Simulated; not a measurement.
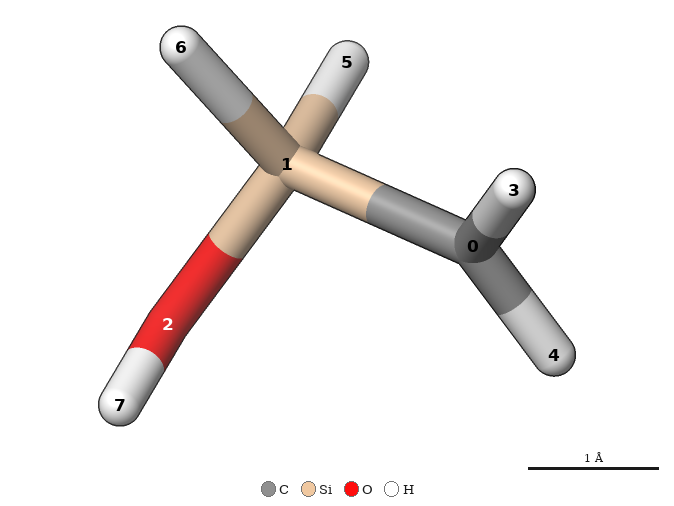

The picture shows the input geometry. Atoms are numbered from 0, in the order of the input.

Input file:

```yaml
crystal:
  periodic: [false, false, false]
  atoms:
    - {symbol: C, position_ang: [-0.867094, 0.523306, -0.801171]}
    - {symbol: Si, position_ang: [0.660646, -0.008042, 0.111655]}
    - {symbol: O, position_ang: [0.305896, -0.732310, 1.594183]}
    - {symbol: H, position_ang: [-0.992743, 0.405767, -1.891607]}
    - {symbol: H, position_ang: [-1.714790, 1.016527, -0.291651]}
    - {symbol: H, position_ang: [1.508022, 1.175711, 0.488329]}
    - {symbol: H, position_ang: [1.454640, -0.917951, -0.795205]}
    - {symbol: H, position_ang: [-0.262477, -1.520007, 1.529567]}
basis:
  gaussian: {orbitals: def2-TZVP}
magnetization: {spin_polarized: true, initial_magnetization: 1}
hamiltonian: {xc: pbe0, dispersion: d4}
relax: {f_tol: 0.005, max_steps: 200}
```

Output (its end):

```
819 factors; their error is unknown
mean field -11037.38436825 eV, -405.6163941254 hartree, gradient 3.1e-5 eV, S^2 0.754407; 1 other end points of the search recorded, 0 dependent functions left out
the calculation of the forces begins
reference -11037.38439643 eV, -405.6163951608 hartree; 17, 16 occupied and 112, 113 virtual orbitals, 819 factors
Total energy: -11037.48261531 eV, -405.6200046381 hartree
Atom 0 at    -0.861528     0.517820    -0.791352 Å, force     0.004854    -0.001094     0.003057 eV/Å
Atom 1 at     0.653968    -0.005157     0.111133 Å, force    -0.002844    -0.000257     0.000512 eV/Å
Atom 2 at     0.302834    -0.724415     1.554445 Å, force    -0.001473    -0.000589    -0.000917 eV/Å
Atom 3 at    -0.970839     0.416758    -1.867023 Å, force    -0.001459     0.000450    -0.001168 eV/Å
Atom 4 at    -1.703063     0.991524    -0.293315 Å, force    -0.000630    -0.000311    -0.000960 eV/Å
Atom 5 at     1.495578     1.161108     0.480616 Å, force     0.000844     0.000542    -0.000442 eV/Å
Atom 6 at     1.431000    -0.912302    -0.779760 Å, force    -0.000504     0.000474    -0.000261 eV/Å
Atom 7 at    -0.255850    -1.502336     1.529357 Å, force     0.001212     0.000785     0.000179 eV/Å
Dipole moment:    -0.280205    -0.145276    -0.191670 e Å
```

Timing: the PBE0-D4/def2-TZVP relaxation behind this (8 atoms in its input) took 62 s of wall time on 4 threads (processor not recorded). The program was a development build.
